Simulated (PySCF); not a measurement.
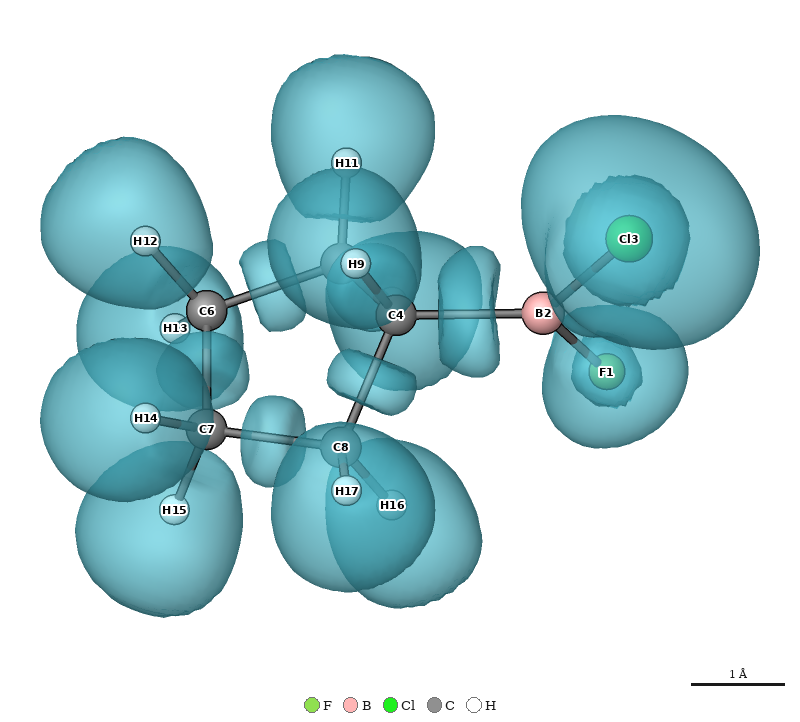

C₅H₉BClF. Isosurface of the ELF at 0.75 (cyan), seen at a tilt. Only the valence region is drawn (cores and ρ < 0.01 e/Å³ removed).

Geometry: GFN2-xTB.

Theory: PBE0/pcSseg-1, SCF density, gas phase, non-relativistic in PySCF.

```yaml
atoms:
  - { symbol: F, position_ang: [2.7695, -0.7828, 0.5702] }
  - { symbol: B, position_ang: [2.0521, -0.9167, -0.5358] }
  - { symbol: Cl, position_ang: [2.8426, -1.6651, -1.8594] }
  - { symbol: C, position_ang: [0.5565, -0.3967, -0.5708] }
  - { symbol: C, position_ang: [-0.3373, -1.0263, 0.5162] }
  - { symbol: C, position_ang: [-1.5561, -0.0996, 0.5888] }
  - { symbol: C, position_ang: [-1.0678, 1.2765, 0.1019] }
  - { symbol: C, position_ang: [0.4182, 1.1002, -0.2293] }
  - { symbol: H, position_ang: [0.0849, -0.5698, -1.5423] }
  - { symbol: H, position_ang: [0.1976, -1.0243, 1.4667] }
  - { symbol: H, position_ang: [-0.6109, -2.0532, 0.2799] }
  - { symbol: H, position_ang: [-2.3489, -0.4716, -0.0600] }
  - { symbol: H, position_ang: [-1.9509, -0.0548, 1.6025] }
  - { symbol: H, position_ang: [-1.6166, 1.5793, -0.7898] }
  - { symbol: H, position_ang: [-1.2096, 2.0483, 0.8565] }
  - { symbol: H, position_ang: [1.0309, 1.3278, 0.6437] }
  - { symbol: H, position_ang: [0.7388, 1.7409, -1.0491] }
```

Where are the electrons localised?

The surface consists of one region between bonded B–C atoms (shared pairs), five regions between bonded C–C atoms (shared pairs), nine regions around hydrogen nuclei, one region on Cl in which the atom's valence shell and bonds are merged and one region on F in which the atom's valence shell and bonds are merged.

Values along some short contacts:
B–F (1.33 Å): the ELF peaks at about 0.85 between the atoms; a shared but strongly polarised pair. C–C (1.53 Å): the ELF peaks at about 0.95 between the atoms; a shared electron pair.

Timing: the PBE0/pcSseg-1 NMR shielding run behind this (17 atoms in its input) took 41 s of wall time on one thread (processor not recorded).
